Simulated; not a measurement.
# Te2Pt monolayer (2H): optical mode 3 E' single part against strain, fitted and tested on a withheld row

System: Te2Pt monolayer (2H), 1 Pt and 2 Te in the cell. From the study “Te2Pt monolayer (2H) under uniaxial strain along the armchair direction, normal to a, with the width clamped”.

Method: DFT PBE, scalar-relativistic, plane waves, PAW; PAW set soft_1. Settings shared by all rows: cutoff 420 eV. The width is clamped, so the contraction across the strain that a free sheet shows is left out. These are harmonic frequencies at zero temperature: anharmonic shifts, linewidths and thermal expansion are left out. Spin-orbit coupling is left out, which can matter for the heavy elements here. The starting cell was built on a prototype and not taken from a measurement. Only the zone centre was solved, so an instability at another wavevector cannot show here.

Optical modes are counted from below at rest and tracked from member to member by their patterns, and modes that stay within 0.3 cm⁻¹ of each other stand once; the cell is clamped and the atoms are relaxed; all runs use 12×12×1 k points and Methfessel-Paxton smearing of 0.2 eV.

Computed values, one withheld:

| strain (%) | optical mode 3 E' single part (cm⁻¹) |
| --- | --- |
| -3 | 118.25 |
| -2 | 117.76 |
| -1 | 116.40 |
| 0 | ? |
| 1 | 111.84 |
| 2 | 109.68 |
| 3 | 108.00 |
| 4 | 106.66 |
| 5 | 105.52 |

Q: What optical mode 3 E' single part should the row at strain = 0 % hold? Fit a suitable law to the other rows.

**Law.** A mode that keeps its pattern shifts smoothly with strain, linearly at first; a cubic holds the slope and its change. In symbols, ω = c0 + c1 x + c2 x² + c3 x³, x in %, with optical mode 3 E' single part in cm⁻¹.

**Fit.** Least squares on 8 rows gives c0 = 114.275, c1 = -2.1249, c2 = -0.12929 and c3 = 0.042113.

| strain (%) | computed | fit | computed − fit |
| --- | --- | --- | --- |
| -3 | 118.25 | 118.349 | -0.099 |
| -2 | 117.76 | 117.671 | 0.089 |
| -1 | 116.40 | 116.228 | 0.172 |
| 1 | 111.84 | 112.063 | -0.223 |
| 2 | 109.68 | 109.845 | -0.165 |
| 3 | 108.00 | 107.874 | 0.126 |
| 4 | 106.66 | 106.402 | 0.258 |
| 5 | 105.52 | 105.682 | -0.162 |

At zero strain the mode shifts by -2.12 cm⁻¹, or -1.86 %, for each percent of strain.

**Prediction.** At strain = 0 % the law predicts 114.275 cm⁻¹. The computed value is 114.29 cm⁻¹, 0.015 above the prediction (under 0.1 % of it). The row lies between fitted rows, so this is an interpolation. The miss is smaller than the rms residual of the fit, 0.171.

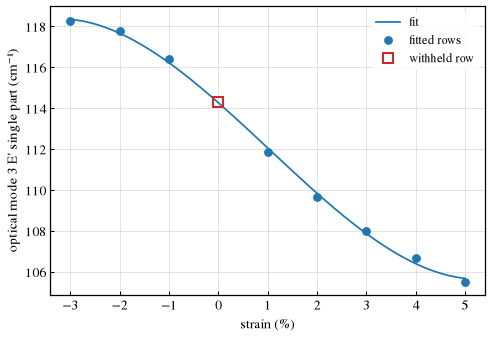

The rows, the fitted law and the withheld row.

Wall times in the study that this comes from, which may hold more runs than are used here (PBE, Te2Pt, 3 atoms, cutoff 420 eV), all on 4 threads of Arm Neoverse V1, shared host:

| run | k-mesh | runs | wall time |
| --- | --- | --- | --- |
| cell relaxation | 6×6×1 | 1 | 19 s |
| cell relaxation | 12×12×1 | 2 | 41 to 51 s each |
| DFPT phonons | 12×12×1 | 9 | 2.7 to 3.7 min each |
| relaxation of atoms | 12×12×1 | 8 | 65 to 79 s each |

[Hosts, paths, dates, database ids (printed as entryN), source tags and the programs' standing remarks are cut or masked in the printed files.]
